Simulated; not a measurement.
## Electronic structure of C₃H₈BFSi in real space

```yaml
atoms:
  - { symbol: C, position_ang: [-1.3062, -1.1720, 1.5194] }
  - { symbol: B, position_ang: [-0.3870, -0.7172, 0.3631] }
  - { symbol: C, position_ang: [0.5513, -1.0609, -0.8019] }
  - { symbol: C, position_ang: [-0.0821, 0.3558, -0.7070] }
  - { symbol: F, position_ang: [-1.1123, 0.6479, -1.6307] }
  - { symbol: Si, position_ang: [1.0733, 1.8378, -0.5133] }
  - { symbol: H, position_ang: [-1.2356, -2.2391, 1.7791] }
  - { symbol: H, position_ang: [-2.3589, -0.9161, 1.3010] }
  - { symbol: H, position_ang: [-1.0515, -0.5802, 2.4203] }
  - { symbol: H, position_ang: [1.6443, -1.1180, -0.8124] }
  - { symbol: H, position_ang: [0.0904, -1.7583, -1.5192] }
  - { symbol: H, position_ang: [2.1368, 1.4941, 0.4840] }
  - { symbol: H, position_ang: [0.3066, 3.0270, -0.0306] }
  - { symbol: H, position_ang: [1.7180, 2.1699, -1.8229] }
```

These are results of RKS B3LYP/cc-pVDZ, not measurements.

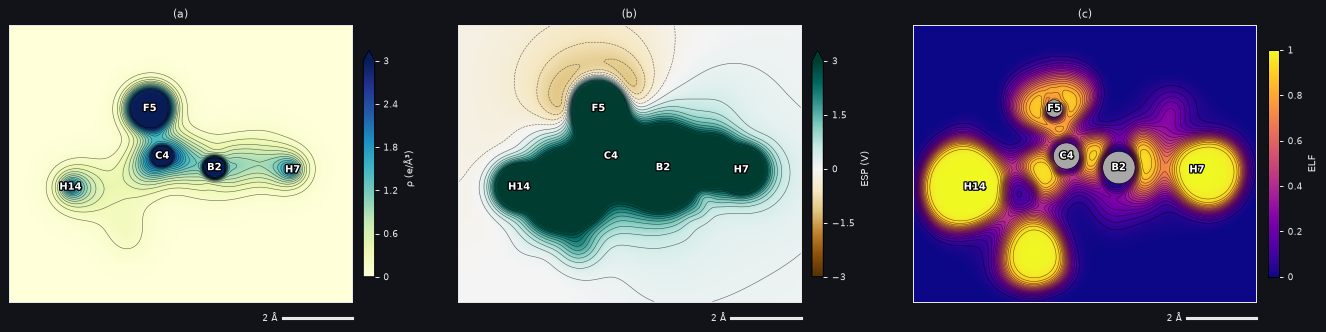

Figure 1. (a) total electron density; (b) molecular electrostatic potential; (c) ELF on the plane of atoms B2, C4 and F5. Grey discs cover the atomic cores in the ELF map.

Q: What does the map show?

A:
- The section cuts through B, C, F and H sites.
- C–F (1.41 Å): ρ is about 1.8 e/Å³ halfway, with its minimum of 1.4 e/Å³ about 0.5 Å from C; the ELF peaks at about 0.80 between the atoms, as expected for a shared but strongly polarised pair.
- C–B (1.55 Å): the density is about 1.4 e/Å³ at the midpoint; the ELF peaks at about 0.90 between the atoms: a covalent bond.
- The ELF also peaks beside F5, away from the bonds: lone-pair regions.
- In this plane, outside the dense part of the molecule, the potential is most negative (−1.1 V) near F5.

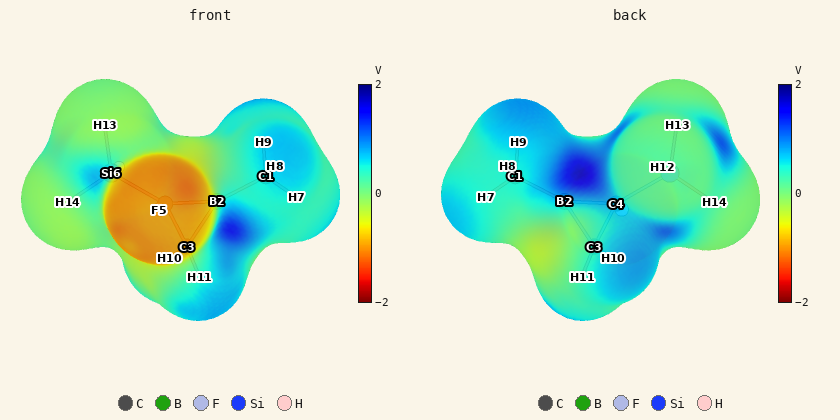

Figure 2. The molecular electrostatic potential painted on the density surface at 0.002 e/bohr³, seen from the front and from behind; red is negative and blue positive.

Q: Which sites attract a positive test charge, and which a negative one?

A: A positive charge is drawn to the negative regions and a negative charge to the positive ones. The most negative region (about −1.1 V) lies over F5, the most positive (about +1.6 V) over B2.

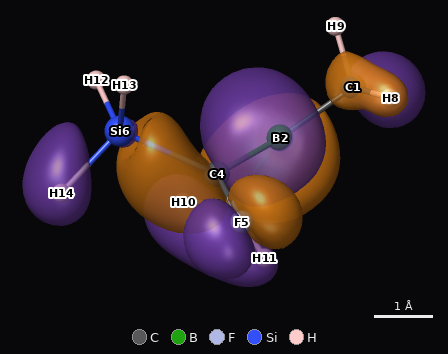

Figure 3. The HOMO at ±0.08 Å⁻³ᐟ² (orange and purple are the two phases), seen at a tilt.

Q: What is the character of this orbital?

A: It lies mainly on C4 (about 25 %), B2 (about 25 %), C3 (about 15 %), F5 (about 15 %) and Si6 (about 5 %). Its energy is −6.75 eV.

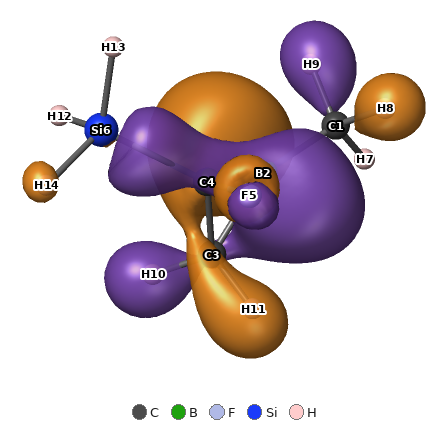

Figure 4. The LUMO at ±0.1 Å⁻³ᐟ² (orange and purple are the two phases), seen at a tilt.

Q: Where does this orbital lie, and at what energy?

A: Its weight (Hirshfeld) is mainly on B2 (about 45 %), C4 (about 10 %), C3 (about 10 %) and C1 (about 10 %). Its energy is −1.55 eV.

The B3LYP/cc-pVDZ relaxation behind this (14 atoms in its input) took 59 s on 2 threads of Arm Neoverse V2, with a peak memory of 0.32 GiB. Launch command: `dft run input.yaml --threads 2 --pin off --max-ram 3072MiB --backend cpu --events-out ev --progress --plain --runs-dir out`. The host was shared, and the program was a development build.
